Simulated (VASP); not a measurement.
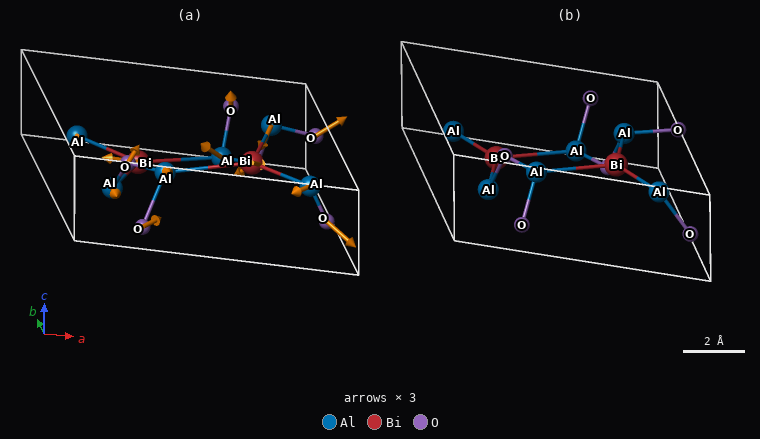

The structure of solid Al3BiO3 (a generated structure, set up in P1) before (left) and after (right) a relaxation, at one scale. The orange arrows give the displacements (the part carried along by the change of the cell is left out), 3 times their true length.

A ball-and-stick model of the cell of the calculation, seen from a free direction.

The run lets cell and atoms move.

Method: VASP 6.6.1, Kohn-Sham DFT of a periodic cell, PBE, VASP PAW PBE potentials, recommended.

Input
```
ALGO = Fast ; EDIFF = 1E-5
EDIFFG = -0.03 ; ENCUT = 520
GGA = PE ; IBRION = 2
ISIF = 3 ; ISMEAR = 0
ISYM = 0 ; KPAR = 4
LASPH = T ; LCHARG = F
LREAL = Auto ; LWAVE = F
NELM = 80 ; NSW = 110
PREC = Normal ; SIGMA = 0.15
```

Launched with:
```bash
cat potpaw_PBE.64/Al/POTCAR potpaw_PBE.64/Bi_d/POTCAR potpaw_PBE.64/O/POTCAR > POTCAR
mpirun -np 4 vasp_std > vasp.out
```

Describe what moved and what it gained.

Answer. The relaxation stopped without meeting its thresholds, so the last structure isn't shown to be converged. The energy falls by 667 meV per atom in 109 geometry steps. Largest force component: 19 eV/Å at the start, 0.033 eV/Å at the end. The pressure goes from 9.59 to 0.08 GPa. The largest move relative to the cell is that of an Al atom, 0.54 Å roughly along [1 3 −3]. Largest moves by element: Al 0.54 Å, O 0.46 Å, Bi 0.43 Å. The volume changes by −4.0 %, with a 10.074 → 9.358 Å (−7.1 %), b 9.877 → 10.449 Å (+5.8 %), c 3.037 → 3.083 Å (+1.5 %), α 90.2° → 90.1°, β 89.2° → 90.0°, γ 120.4° → 123.9°. Near-neighbour distances that change, for instance: Al–O 2.492 → 1.855 Å, Al–O 2.364 → 1.826 Å, Al–O 1.389 → 1.855 Å, Al–O 2.139 → 1.829 Å. New near contacts form, among them: Al–O (2.36 → 1.83 Å). Among the angles between lasting bonds that change: Bi–Al–O 140.0° → 104.0°, Al–Bi–Al 111.9° → 144.9°, Al–O–Al 154.0° → 123.5°. The space group stays P1 (No. 1).

The PBE cell relaxation behind this (14 atoms in its input) lasted 38 min of wall time on 4 MPI ranks of Intel Xeon 6975P-C (Granite Rapids). The host was shared with other jobs.
